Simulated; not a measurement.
# SiN (quartet): trial inputs and their diagnosis at distance Si1–N2 = 3.468 Å

3 inputs are run for SiN (quartet) as typed; the log has to tell whether the result can be used and what must change.

Method: the settings change from run to run; program: unnamed code, Gaussian basis.

23 further runs of the same task are left out: 1 for a known fault of the program, 19 that didn't finish, 3 set aside as unsound or not needed.

## 1. What is computed

The geometry derives from a PBE0/def2-TZVP stationary point (not a proven minimum). One bond is set to the value named and the two fragments are kept rigid.

2 atoms, charge 0, spin multiplicity 4.

Atoms are counted from 1 here; the program's logs count them from 0.

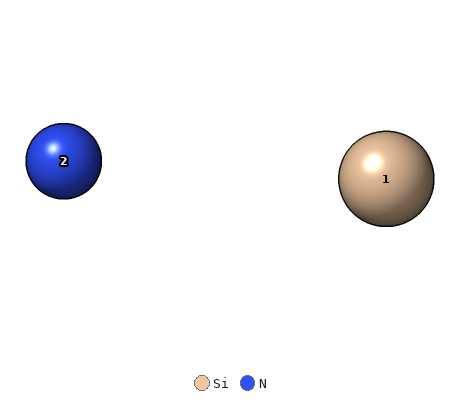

The structure; silicon light orange, nitrogen blue; atoms are numbered from 1 in the order of the file.

## 2. Attempt 1

Contents of in.yaml:

```yaml
crystal:
  periodic: [false, false, false]
  atoms:
    - {symbol: Si, position_ang: [0.000000, 0.000000, 0.000000]}
    - {symbol: N, position_ang: [0.000000, 0.000000, 3.468000]}
basis:
  gaussian: {orbitals: cc-pVDZ}
magnetization: {spin_polarized: false, initial_magnetization: 3}
hamiltonian: {xc: pbe0}
correlation: {method: fic_mrcisd_q, electrons: valence, active_space: {window: {electrons: 5, orbitals: 5}}}
```

The run is started by

```
$ dft run in.yaml --threads 1 --pin off --events-out ev --progress --plain --max-ram 2393MiB
```

Output:

```text
Error: invalid value for `correlation.active_space`: it starts from restricted Hartree–Fock orbitals; set hamiltonian.xc: hf without magnetization.spin_polarized
```

Wall time 0.03 s (1 thread of Arm Neoverse V1, shared host).

What is wrong: The run was refused. An active space is asked on a functional's orbitals. Fix: start from Hartree-Fock.

## 3. Attempt 2

Contents of in.yaml:

```yaml
crystal:
  periodic: [false, false, false]
  atoms:
    - {symbol: Si, position_ang: [0.000000, 0.000000, 0.000000]}
    - {symbol: N, position_ang: [0.000000, 0.000000, 3.468000]}
basis:
  gaussian: {orbitals: 6-31G}
magnetization: {spin_polarized: false, initial_magnetization: 3}
correlation: {method: fic_mrcisd_q, electrons: outside_noble_gas, active_space: {window: {electrons: 5, orbitals: 5}, places: [1, 2]}}
scf: {lower_state_search: light}
```

The command is unchanged.

Output:

```text
Error: invalid value for `correlation.active_space`: name one of window, places and ras
```

Wall time 0.03 s (1 thread of Arm Neoverse V1, shared host).

What is wrong: The run was refused. The active space is defined twice. Cure: keep one definition.

## 4. Attempt 3

Contents of in.yaml:

```yaml
crystal:
  periodic: [false, false, false]
  atoms:
    - {symbol: Si, position_ang: [0.000000, 0.000000, 0.000000]}
    - {symbol: N, position_ang: [0.000000, 0.000000, 3.468000]}
basis:
  gaussian: {orbitals: def2-mTZVP}
correlation: {active_space: {window: {electrons: 5, orbitals: 5}}}
magnetization: {spin_polarized: true, initial_magnetization: 3}
```

Launched as before.

Output:

```text
Error: invalid value for `correlation.active_space`: it starts from restricted Hartree–Fock orbitals; set hamiltonian.xc: hf without magnetization.spin_polarized
```

It took 0.03 s on 1 thread of Arm Neoverse V1, shared host.

What is wrong: The run was refused. An active space is asked on unrestricted orbitals. To mend it, drop spin_polarized: true.

## 5. How the runs ended

```csv
attempt,level,ended,cause,time
1,"MRCISD+Q(5,5)/cc-pVDZ",refused,an active space is asked on a functional's orbitals,0.03 s
2,"MRCISD+Q(5,5)/6-31G",refused,the active space is defined twice,0.03 s
3,"CASSCF(5,5)/def2-mTZVP",refused,an active space is asked on unrestricted orbitals,0.03 s
```

3 refused.
